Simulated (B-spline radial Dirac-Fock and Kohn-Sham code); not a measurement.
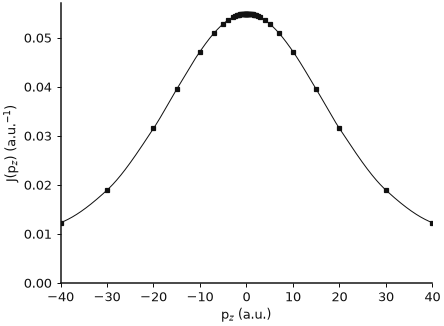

The total Compton profile J(pz). System: the ion Lr⁹⁹⁺. Computed with a radial B-spline solver: the impulse approximation on the Dirac–Fock momentum density (average of configuration).

### What is the area under the whole profile, from −∞ to ∞?

4, the number of electrons.

### What is the half width at half maximum?

About 23 a.u.

### What is the peak value?

J(0) = 0.0549 a.u.⁻¹.
